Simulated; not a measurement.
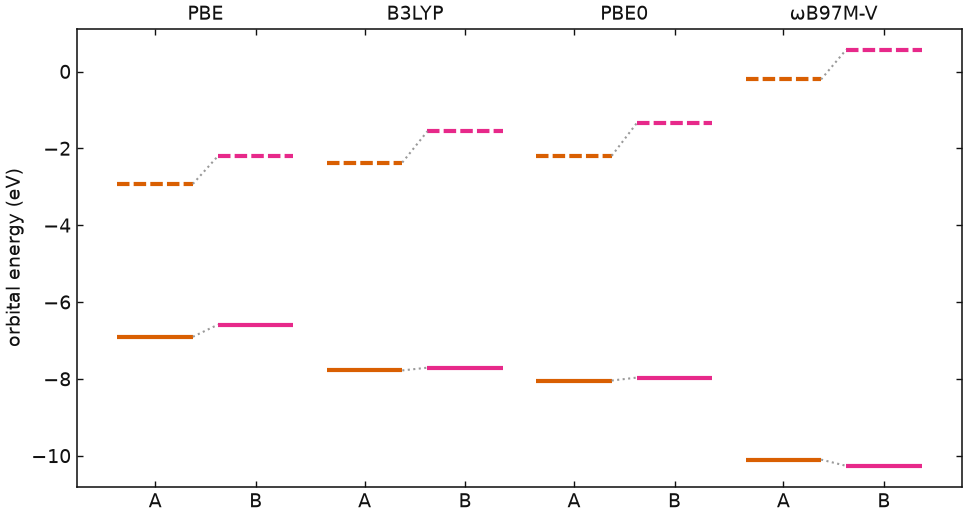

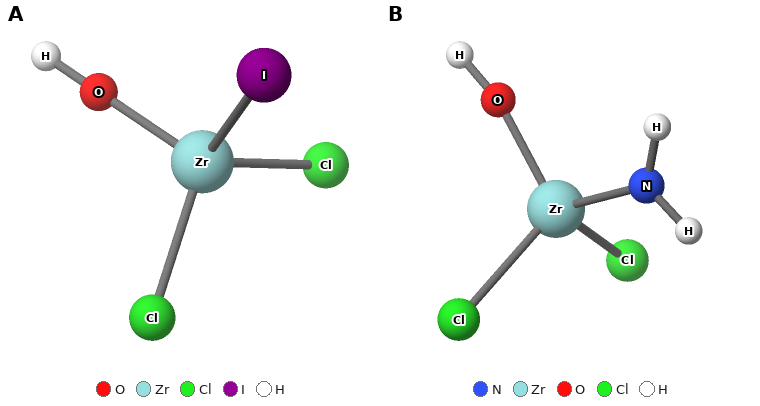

One change: A, ZrHOICl₂ (SMILES [OH][Zr]([Cl])([Cl])[I]), becomes B, ZrNH₃OCl₂ (SMILES [NH2][Zr]([OH])([Cl])[Cl]). I on Zr is replaced by NH₂. HOMO (solid) and LUMO (dashed) computed in def2-TZVPP at PBE0-D4/def2-TZVP geometries, both minima by their frequencies, gas phase. Empty levels above zero depend strongly on the basis.

### What does the change do to HOMO and LUMO?

PBE: the HOMO rises by 0.32 eV, the LUMO rises by 0.73 eV, and the separation goes from 3.98 to 4.39 eV. B3LYP: the HOMO rises by 0.07 eV, the LUMO rises by 0.81 eV, and the separation goes from 5.41 to 6.15 eV. PBE0: the HOMO rises by 0.08 eV, the LUMO rises by 0.85 eV, and the separation goes from 5.85 to 6.63 eV. ωB97M-V: the HOMO falls by 0.16 eV, the LUMO rises by 0.78 eV, and the separation goes from 9.90 to 10.83 eV.

### Do the functionals agree on the effect?

Not on every direction; the HOMO shift lies between −0.16 and 0.32 eV and the LUMO shift between 0.73 and 0.85 eV, while the separations themselves differ by up to 6.4 eV between functionals.

Note: core potentials past krypton; spin-orbit coupling is left out, and with I it can shift these values.
